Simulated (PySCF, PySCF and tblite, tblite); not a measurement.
# C₆H₉NO: conformers and averaged spectra, part 2 of 2

PySCF and tblite. Atoms count from 0. The steps go on from the part before.

## 9. Couplings, conformer 1: B3LYP/pcSseg-1+pcJ-1

What the job is given:

```
{"job": {"xc": "B3LYP", "basis": {"default": "pcSseg-1", "H": "pcJ-1"}, "nuclei": ["H", "F", "P", "Si", "B"], "kind": "j"}, "charge": 0, "multiplicity": 1}
N      0.521691    -0.572143     3.013753
C      0.870444    -0.290720     1.946997
C      1.293298     0.063693     0.571795
C      0.830347    -1.003371    -0.425436
C     -0.682190    -0.947391    -0.600498
C     -1.114227     0.478667    -0.926030
C     -0.558739     1.447338     0.103650
O      0.848125     1.341408     0.217249
H      2.393441     0.116178     0.583678
H      1.167605    -1.997426    -0.093104
H      1.332015    -0.785409    -1.382323
H     -1.171382    -1.279833     0.331936
H     -1.001569    -1.646323    -1.388736
H     -0.737722     0.763567    -1.923373
H     -2.212273     0.563569    -0.957570
H     -1.028738     1.267990     1.091347
H     -0.757125     2.492239    -0.173245
```

What it wrote:

```text
coarse grid: 14248 points
cycle   1  E = -363.7991583731  dE =  1.024e+00  |g| = 7.376e-01  |ddm| = 3.352e+00
cycle   2  E = -363.5356447392  dE =  2.635e-01  |g| = 1.363e+00  |ddm| = 1.727e+00
cycle   3  E = -363.8956084081  dE = -3.600e-01  |g| = 2.648e-01  |ddm| = 1.191e+00
cycle   4  E = -363.9091094705  dE = -1.350e-02  |g| = 9.874e-02  |ddm| = 2.277e-01
cycle   5  E = -363.9109685534  dE = -1.859e-03  |g| = 2.474e-02  |ddm| = 8.839e-02
cycle   6  E = -363.9110863451  dE = -1.178e-04  |g| = 7.745e-03  |ddm| = 2.556e-02
cycle   7  E = -363.9110991434  dE = -1.280e-05  |g| = 1.127e-03  |ddm| = 7.311e-03
cycle   8  E = -363.9110994280  dE = -2.846e-07  |g| = 2.402e-04  |ddm| = 1.158e-03
final grid: 137800 points
cycle   9  E = -363.9867125658  dE = -5.113e-05  |g| = 6.531e-03  |ddm| = 2.781e-02
cycle  10  E = -363.9867032370  dE =  9.329e-06  |g| = 9.453e-03  |ddm| = 1.148e-02
cycle  11  E = -363.9867219060  dE = -1.867e-05  |g| = 1.028e-03  |ddm| = 7.241e-03
cycle  12  E = -363.9867220725  dE = -1.665e-07  |g| = 4.274e-04  |ddm| = 1.138e-03
cycle  13  E = -363.9867220980  dE = -2.557e-08  |g| = 2.317e-04  |ddm| = 3.730e-04
cycle  14  E = -363.9867221089  dE = -1.085e-08  |g| = 6.564e-05  |ddm| = 1.941e-04
cycle  15  E = -363.9867221098  dE = -8.832e-10  |g| = 7.650e-06  |ddm| = 5.877e-05
converged SCF energy = -363.9867221098

Indirect spin-spin couplings (Hz)
  i      j    bonds     total        FC       PSO       DSO        SD
  8 H    9 H    3      1.859     1.884     0.175    -0.200         -
  8 H   10 H    3      6.166     6.107    -0.272     0.331         -
  8 H   11 H    4     -0.798    -0.537     1.369    -1.630         -
  8 H   12 H    4      1.028     1.237     1.475    -1.684         -
  8 H   14 H    5      0.603     0.893     1.560    -1.851         -
  8 H   15 H    4     -1.071    -0.760     1.550    -1.860         -
  8 H   16 H    4     -0.311    -0.041     1.688    -1.957         -
  9 H   10 H    2    -15.044   -15.054     1.849    -1.839         -
  9 H   11 H    3      4.273     4.279    -0.048     0.042         -
  9 H   12 H    3      3.219     3.310     0.291    -0.382         -
  9 H   13 H    4     -0.637    -0.424     1.272    -1.486         -
  9 H   14 H    4      1.443     1.660     1.476    -1.694         -
  9 H   15 H    5     -0.246    -0.037     0.953    -1.162         -
  9 H   16 H    5      0.672     0.968     1.563    -1.859         -
 10 H   11 H    3     14.736    15.097     2.189    -2.549         -
 10 H   12 H    3      4.368     4.409     0.076    -0.116         -
 10 H   14 H    4     -0.623    -0.403     1.292    -1.513         -
 10 H   15 H    5     -0.314    -0.034     1.339    -1.619         -
 11 H   12 H    2    -15.356   -15.362     1.797    -1.791         -
 11 H   13 H    3     14.366    14.727     2.196    -2.557         -
 11 H   14 H    3      4.345     4.364    -0.002    -0.016         -
 11 H   16 H    4     -0.630    -0.380     1.275    -1.526         -
 12 H   13 H    3      4.425     4.467     0.065    -0.108         -
 12 H   14 H    3      3.234     3.348     0.348    -0.461         -
 12 H   15 H    4     -0.739    -0.529     1.257    -1.466         -
 12 H   16 H    4      1.504     1.731     1.497    -1.724         -
 13 H   14 H    2    -14.954   -14.952     1.905    -1.906         -
 13 H   15 H    3     13.666    14.061     2.164    -2.559         -
 13 H   16 H    3      5.474     5.498    -0.016    -0.008         -
 14 H   15 H    3      2.684     2.666    -0.034     0.053         -
 14 H   16 H    3      1.680     1.764     0.322    -0.405         -
 15 H   16 H    2    -13.700   -13.622     1.623    -1.701         -
```

Wall time 45 s (1 thread of Intel Xeon Platinum 8259CL at 2.50GHz, shared host); peak memory 1 GiB.

This run: HOMO -7.76 eV, LUMO 0.18 eV; dipole 3.67 D.

## 10. Couplings, conformer 2: B3LYP/pcSseg-1+pcJ-1

What the job is given:

```
{"job": {"xc": "B3LYP", "basis": {"default": "pcSseg-1", "H": "pcJ-1"}, "nuclei": ["H", "F", "P", "Si", "B"], "kind": "j"}, "charge": 0, "multiplicity": 1}
N      3.721770     0.132734     0.741339
C      2.625206     0.220725     0.385376
C      1.238434     0.296642    -0.087142
C      0.590748    -1.088434    -0.163405
C     -0.864869    -0.944438    -0.593485
C     -1.579469     0.070333     0.292647
C     -0.792650     1.369003     0.342548
O      0.535024     1.157007     0.767253
H      1.272445     0.727966    -1.112173
H      0.652925    -1.549396     0.835644
H      1.159079    -1.725899    -0.857979
H     -1.369975    -1.921932    -0.561905
H     -0.902779    -0.605751    -1.644596
H     -2.600380     0.267181    -0.071221
H     -1.670040    -0.327295     1.317529
H     -1.229381     2.081116     1.056763
H     -0.793089     1.852468    -0.657101
```

What it wrote:

```text
coarse grid: 14248 points
cycle   1  E = -363.7977713811  dE =  1.038e+00  |g| = 7.379e-01  |ddm| = 3.390e+00
cycle   2  E = -363.5323124297  dE =  2.655e-01  |g| = 1.364e+00  |ddm| = 1.826e+00
cycle   3  E = -363.8954284196  dE = -3.631e-01  |g| = 2.627e-01  |ddm| = 1.281e+00
cycle   4  E = -363.9085611501  dE = -1.313e-02  |g| = 1.001e-01  |ddm| = 2.365e-01
cycle   5  E = -363.9104738618  dE = -1.913e-03  |g| = 2.483e-02  |ddm| = 9.338e-02
cycle   6  E = -363.9105931889  dE = -1.193e-04  |g| = 7.367e-03  |ddm| = 2.404e-02
cycle   7  E = -363.9106048577  dE = -1.167e-05  |g| = 1.147e-03  |ddm| = 7.073e-03
cycle   8  E = -363.9106051512  dE = -2.935e-07  |g| = 2.817e-04  |ddm| = 1.249e-03
final grid: 137800 points
cycle   9  E = -363.9851020768  dE = -4.778e-05  |g| = 6.152e-03  |ddm| = 2.901e-02
cycle  10  E = -363.9850940397  dE =  8.037e-06  |g| = 8.848e-03  |ddm| = 1.058e-02
cycle  11  E = -363.9851102916  dE = -1.625e-05  |g| = 9.368e-04  |ddm| = 6.510e-03
cycle  12  E = -363.9851104417  dE = -1.502e-07  |g| = 3.598e-04  |ddm| = 1.111e-03
cycle  13  E = -363.9851104578  dE = -1.604e-08  |g| = 2.157e-04  |ddm| = 3.560e-04
cycle  14  E = -363.9851104670  dE = -9.237e-09  |g| = 6.778e-05  |ddm| = 1.849e-04
cycle  15  E = -363.9851104680  dE = -9.563e-10  |g| = 8.037e-06  |ddm| = 6.238e-05
converged SCF energy = -363.9851104680

Indirect spin-spin couplings (Hz)
  i      j    bonds     total        FC       PSO       DSO        SD
  8 H    9 H    3     12.743    13.098     2.165    -2.520         -
  8 H   10 H    3      2.694     2.635    -0.108     0.167         -
  8 H   11 H    4     -0.690    -0.498     1.237    -1.429         -
  8 H   13 H    5     -0.228    -0.058     0.829    -0.999         -
  8 H   14 H    5     -0.334    -0.071     1.316    -1.579         -
  8 H   15 H    4     -0.750    -0.474     1.391    -1.667         -
  8 H   16 H    4      0.637     0.323    -1.711     2.025         -
  9 H   10 H    2    -14.906   -14.934     1.800    -1.772         -
  9 H   11 H    3      4.520     4.551     0.050    -0.081         -
  9 H   12 H    3     14.402    14.764     2.201    -2.562         -
  9 H   13 H    4     -0.626    -0.410     1.286    -1.502         -
  9 H   16 H    5     -0.323    -0.047     1.344    -1.620         -
 10 H   11 H    3      3.169     3.269     0.322    -0.422         -
 10 H   12 H    3      4.439     4.453    -0.000    -0.013         -
 10 H   13 H    4      1.352     1.567     1.471    -1.687         -
 10 H   14 H    4     -0.658    -0.443     1.285    -1.500         -
 10 H   15 H    5      0.619     0.912     1.554    -1.847         -
 10 H   16 H    5     -0.220    -0.034     0.884    -1.070         -
 11 H   12 H    2    -15.192   -15.177     1.864    -1.878         -
 11 H   13 H    3      3.108     3.225     0.380    -0.497         -
 11 H   14 H    3      4.448     4.492     0.078    -0.122         -
 11 H   15 H    4      1.658     1.886     1.509    -1.737         -
 11 H   16 H    4     -0.720    -0.499     1.297    -1.517         -
 12 H   13 H    3      4.407     4.438     0.054    -0.085         -
 12 H   14 H    3     14.191    14.566     2.237    -2.612         -
 12 H   15 H    4     -0.609    -0.352     1.301    -1.558         -
 12 H   16 H    4     -0.154    -0.336    -1.191     1.373         -
 13 H   14 H    2    -15.064   -15.056     1.927    -1.935         -
 13 H   15 H    3      1.715     1.799     0.334    -0.418         -
 13 H   16 H    3      2.475     2.479     0.058    -0.062         -
 14 H   15 H    3      5.280     5.310     0.009    -0.040         -
 14 H   16 H    3     13.254    13.668     2.214    -2.627         -
 15 H   16 H    2    -13.330   -13.220     1.696    -1.806         -
```

It took 43 s on 1 thread of Intel Xeon Platinum 8259CL at 2.50GHz, shared host; peak memory 0.99 GiB.

Key values: HOMO -7.69 eV, LUMO 0.17 eV; dipole 5.18 D.

## 11. Averages: properties at PBE0/pcSseg-1

What the job is given:

```
{"job": {"study": "conf", "smiles": "N#C[C@H]1CCCCO1", "search": {"seed": 2168, "n_embed": 90, "ff_keep": 14, "window": 4.0, "nmax": 7, "temps": [200, 250, 298.15, 350, 400], "t_ref": 298.15, "order": 0.0005, "geom": true}, "level": {"nmr": {"xc": "PBE0", "basis": "pcSseg-1"}, "sp": {"xc": "PBE0", "basis": "def2-TZVP"}, "j": {"xc": "B3LYP", "basis": {"default": "pcSseg-1", "H": "pcJ-1"}, "nuclei": ["H", "F", "P", "Si", "B"], "top": 4}}, "kind": "conf"}, "charge": 0, "multiplicity": 1}
N      0.521691    -0.572143     3.013753
C      0.870444    -0.290720     1.946997
C      1.293298     0.063693     0.571795
C      0.830347    -1.003371    -0.425436
C     -0.682190    -0.947391    -0.600498
C     -1.114227     0.478667    -0.926030
C     -0.558739     1.447338     0.103650
O      0.848125     1.341408     0.217249
H      2.393441     0.116178     0.583678
H      1.167605    -1.997426    -0.093104
H      1.332015    -0.785409    -1.382323
H     -1.171382    -1.279833     0.331936
H     -1.001569    -1.646323    -1.388736
H     -0.737722     0.763567    -1.923373
H     -2.212273     0.563569    -0.957570
H     -1.028738     1.267990     1.091347
H     -0.757125     2.492239    -0.173245
```

What it wrote:

```text
conformer  sym    E(xTB)   E(DFT)   G(298.15 K)  weight  dipole/D
    1     C1      0.000    0.000    0.000   0.8616    3.745
    2     C1      1.126    1.246    1.083   0.1384    5.221

mean shielding (ppm) by class
class atoms           200 K      250 K   298.15 K      350 K      400 K
  0 N  0            -48.762    -48.498    -48.248    -48.004    -47.798
  1 C  1             61.521       61.5      61.48     61.461     61.445
  2 C  2            119.889     119.82    119.754     119.69    119.636
  3 C  3            152.866    152.828    152.793    152.759     152.73
  4 C  4            162.932    162.781    162.639    162.499    162.382
  5 C  5            157.186    157.202    157.216     157.23    157.242
  6 C  6            119.297     119.11    118.933    118.761    118.615
  7 O  7            283.689    283.433    283.192    282.956    282.757
  8 H  8              26.95     26.979     27.006     27.033     27.055
  9 H  9             29.809     29.801     29.794     29.787     29.781
 10 H  10            29.579     29.588     29.597     29.606     29.614
 11 H  11            29.446     29.449     29.452     29.455     29.457
 12 H  12            29.732     29.743     29.753     29.763     29.772
 13 H  13            29.765      29.78     29.795     29.809     29.821
 14 H  14             29.98      29.97      29.96      29.95     29.942
 15 H  15            27.453     27.447     27.441     27.436     27.431
 16 H  16            27.599     27.619     27.639     27.659     27.675
```

The search (ETKDG and KDG, MMFF94s, GFN2-xTB) embedded 90 structures, kept 7 distinct ones after the force field and 6 after xTB; 2 were carried on (window 4.0 kcal/mol at the search's own energies). Energies: PBE0/def2-TZVP with D3(BJ).

Conformer by conformer (298 K):

```
no.  group  mirror pair  ΔE xTB  ΔE DFT    ΔG  weight (%)  μ (D)     A, B, C (GHz)
  1     C1           no    0.00    0.00  0.00        86.2   3.75  3.19, 1.83, 1.62
  2     C1           no    1.13    1.25  1.08        13.8   5.22  4.52, 1.47, 1.19
```

Energies in kcal/mol. ΔG holds xTB vibrations and rotation, symmetry numbers and mirror pairs.

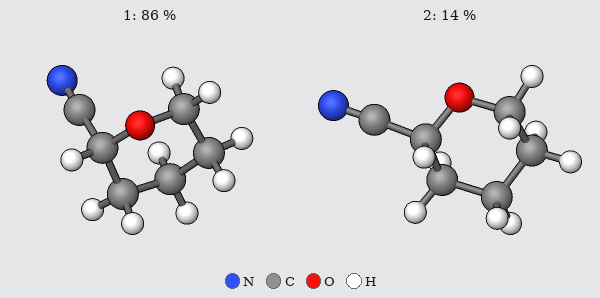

Conformers, most populated first.

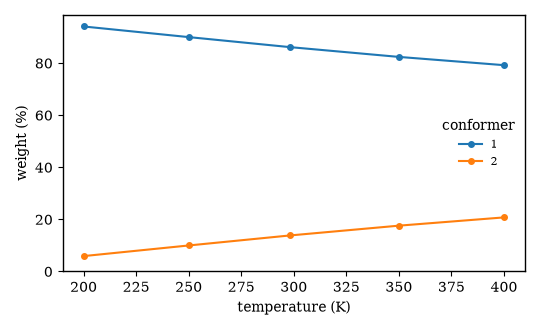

Weights against temperature.

Other ways of weighting, at the same temperature:

```
                      scheme    1   2  mean μ (D)
             DFT free energy   86  14        3.95
DFT energy, symmetry counted   89  11        3.91
            DFT energy alone   89  11        3.91
xTB energy, symmetry counted   87  13        3.94
             xTB free energy   84  16        3.99
       lowest conformer only  100   0        3.75
               equal weights   50  50        4.48
```

Shifts against references run at the same level (13C TMS 184.4, 1H TMS 31.27, 17O H2O 334.6, 15N NH3 265.7 ppm of shielding), by class of atoms, at 298 K:

```
atoms                                        environment  no. 1  no. 2  average
   C1                                     nitrile carbon  122.9  123.4    122.9
   C6                                sp3 CH2 bonded to O   64.8   69.4     65.5
   C2                 sp3 CH bonded to O, α to a nitrile   64.4   66.1     64.7
   C3                                  sp3 CH2 in a ring   31.5   32.4     31.6
   C5                                  sp3 CH2 in a ring   27.2   26.9     27.2
   C4                                  sp3 CH2 in a ring   21.3   25.0     21.8
   H8  hydrogen on an sp3 CH bonded to O, α to a nitrile   4.36   3.65     4.26
  H15                 hydrogen on an sp3 CH2 bonded to O   3.80   3.95     3.83
  H16                 hydrogen on an sp3 CH2 bonded to O   3.70   3.18     3.63
  H11                   hydrogen on an sp3 CH2 in a ring   1.82   1.75     1.81
  H10                   hydrogen on an sp3 CH2 in a ring   1.70   1.47     1.67
  H12                   hydrogen on an sp3 CH2 in a ring   1.55   1.28     1.51
   H9                   hydrogen on an sp3 CH2 in a ring   1.45   1.64     1.47
  H13                   hydrogen on an sp3 CH2 in a ring   1.52   1.15     1.47
  H14                   hydrogen on an sp3 CH2 in a ring   1.27   1.53     1.31
   N0                                   nitrile nitrogen  314.8  308.3    313.9
   O7                                       ether oxygen   50.5   56.8     51.4
```

Couplings (Hz, B3LYP/pcSseg-1+pcJ-1; one pair named for each class), from conformers that hold 100 % of the weight:

```
   pair  bonds  no. 1  no. 2  average
H11–H12      2  -15.4  -15.2    -15.3
 H9–H10      2  -15.0  -14.9    -15.0
H13–H14      2  -14.9  -15.1    -15.0
H15–H16      2  -13.7  -13.3    -13.7
H10–H11      3   14.7    3.2     13.1
H11–H13      3   14.4    3.1     12.8
H13–H15      3   13.7    1.7     12.0
 H8–H10      3    6.2    2.7      5.7
H13–H16      3    5.5    2.5      5.1
 H9–H12      3    3.2   14.4      4.8
H12–H14      3    3.2   14.2      4.8
H12–H13      3    4.4    4.4      4.4
H12–H16      4    1.5   -0.1      1.3
 H9–H14      4    1.4    0.0      1.2
 H8–H15      4   -1.1   -0.8     -1.0
 H8–H12      4    1.0    0.0      0.9
 H8–H11      4   -0.8   -0.7     -0.8
H12–H15      4   -0.7   -0.6     -0.7
 H9–H13      4   -0.6   -0.6     -0.6
H11–H16      4   -0.6   -0.7     -0.6
```

Effective distances for nuclear Overhauser effects, ⟨r⁻⁶⟩^(−1/6) over all pairs of two classes (Å): H11···H12 1.77; H13···H14 1.77; H9···H10 1.78; H15···H16 1.78; H8···H10 2.42; H13···H16 2.46; H14···H15 2.47; H9···H11 2.48.

## 12. Outcome

The summary covers parts 1 to 2.

| quantity | value |
| --- | --- |
| conformers | 2; the first in weight is no. 1 (C1), 86 % at 298 K |
| root-mean-square dipole | 3.98 D |
| averaged 13C shifts (PBE0/pcSseg-1) | 122.9, 65.5, 64.7, 31.6, 27.2, 21.8 ppm |
| averaged 1H shifts (PBE0/pcSseg-1) | 4.26, 3.83, 3.63, 1.81, 1.67, 1.51, 1.47, 1.47, 1.31 ppm |

Conformer 1 leads with 86 % at 298 K, and its share goes from 94 % at 200 K to 79 % at 400 K. Among conformers over 5 %, H8 differs by 0.71 ppm, while the average moves by 0.11 ppm from 200 to 400 K. Among vicinal couplings, H13–H15 differs most between the conformers listed (13.7 for no. 1, 1.7 for no. 2; average 12.0 Hz).
